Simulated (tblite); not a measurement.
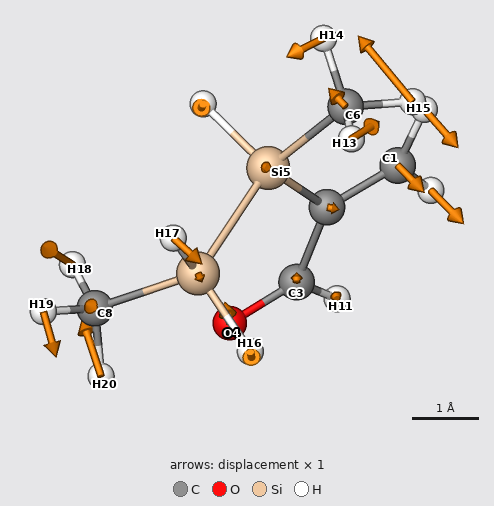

This is a relaxation of C$_{5}$H$_{12}$OSi$_{2}$. The starting structure is drawn; orange arrows show the displacements, at their true length. The two geometries are superimposed by the best rigid fit.

Style: ball-and-stick. Shown from a free direction.

Computed with GFN2-xTB geometry optimisation, gas phase (tblite). 

Question: Atoms of which element are displaced furthest, and by how much?

Answer: Hydrogen: up to 1.36 Å, against 0.64 Å for carbon.

Question: What happened in the run?

Answer: The largest move after the best rigid fit is that of an H atom, 1.36 Å. By element the largest moves are H 1.36 Å, C 0.64 Å, O 0.40 Å, Si 0.17 Å. Near-neighbour distances that change, for instance: Si–Si 2.222 → 2.324 Å, C–Si 1.831 → 1.905 Å, C–Si 1.858 → 1.896 Å, C–O 1.246 → 1.209 Å. Among the angles between lasting bonds that change: C–C–Si 122.7° → 111.9°, C–C–Si 118.7° → 128.0°, Si–Si–H 107.9° → 116.0°. Among other motions, groups turn about C–Si by about 55°, C–Si by about 45°, Si–Si by about 30°. After 245 geometry steps the energy has fallen by 60.3 kJ/mol. The run took 7.2 s on 1 thread of Intel(R) Xeon(R) Processor @ 2.50GHz, on a shared host.
